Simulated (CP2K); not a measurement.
# Carbon disulfide: bond lengths and angles

Carbon disulfide (CS₂), its geometry optimised with PBE in CP2K.

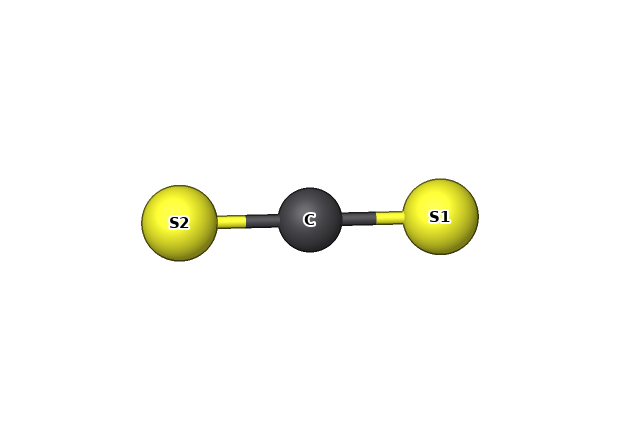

| bond | length (Å) |
| --- | --- |
| S1–C | 1.561 |
| C–S2 | 1.561 |

| angle | degrees |
| --- | --- |
| S1–C–S2 | 180.0 |

The run (CP2K, relaxation, PBE, CS2, 3 atoms, basis TZV2P-MOLOPT) took 23 s on 2 threads of Arm Neoverse V2, shared host.
